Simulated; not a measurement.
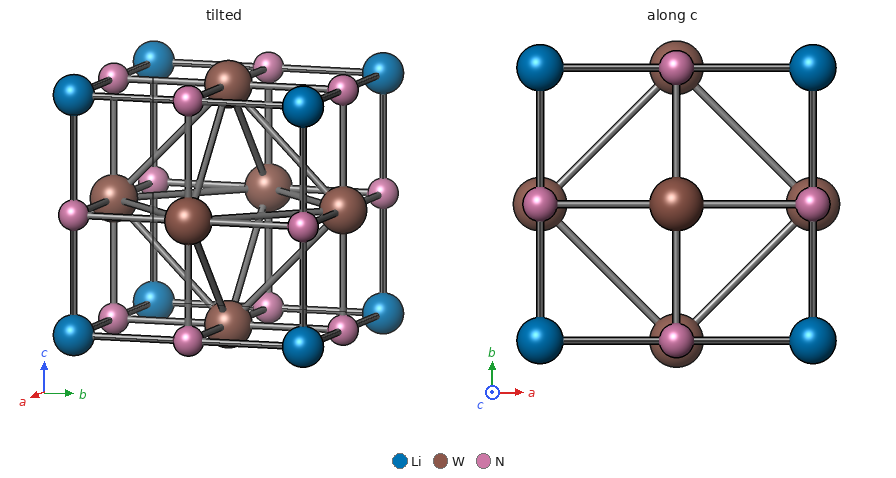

Crystal structure, ball-and-stick style, seen slightly off an axis and along the c axis. Atoms at the boundary of the conventional unit cell (the box) are drawn once for each face, edge or corner they touch.

LiW$_{3}$N$_{3}$, space group Pm-3m (No. 221), a = 4.173 Å, b = 4.173 Å, c = 4.173 Å, α = 90.00°, β = 90.00°, γ = 90.00°. The structure was taken from a structure type filled with these elements by a generator (whether the compound takes this form wasn't checked). Earlier steps of the study may have refined or changed the cell and positions. A calculation with the program used it as input.

This one geometry was computed with an electronic-structure code (DFT, plane waves, PAW) at three levels of theory: r2SCAN, PBE and PBE with spin-orbit coupling.

Q: Which level gives the highest pressure at this volume, and what does that say about its equilibrium volume?

A: Highest: PBE (0.0 GPa) and PBE with spin-orbit coupling (-0.1 GPa), which points to the largest equilibrium volume. Lowest, with the smallest volume: r2SCAN (-5.0 GPa). Levels within 0.5 GPa of each other can't be told apart.

Q: How does the band gap change with the level of theory?

A: All levels give a metal.

Q: Collect the results in a table.

A:
| level | cutoff (eV) | k-mesh of the run's cell | gap (eV) | pressure (GPa) |
| --- | --- | --- | --- | --- |
| r2SCAN | 500 | 10×10×10 | metal | -5.0 |
| PBE | 420 | 10×10×10 | metal | 0.0 |
| PBE with spin-orbit coupling | 420 | 10×10×10 | metal | -0.1 |

Gaps are taken on the k-mesh, the band path or extra points of each run.

Wall time of the runs with 7 atoms in the input: PBE single point, 25 s; r2SCAN single point, 36 s; PBE single point with spin-orbit coupling, 48 s. They ran on 4 threads of Arm Neoverse V1. Launch command: `dft run input.yaml --threads 4 --pin off --max-ram 8192MiB --backend cpu --events-out ev --progress --plain --runs-dir out`. Each time covers all that its run computed. The hosts were shared with other jobs. The program was a development build.
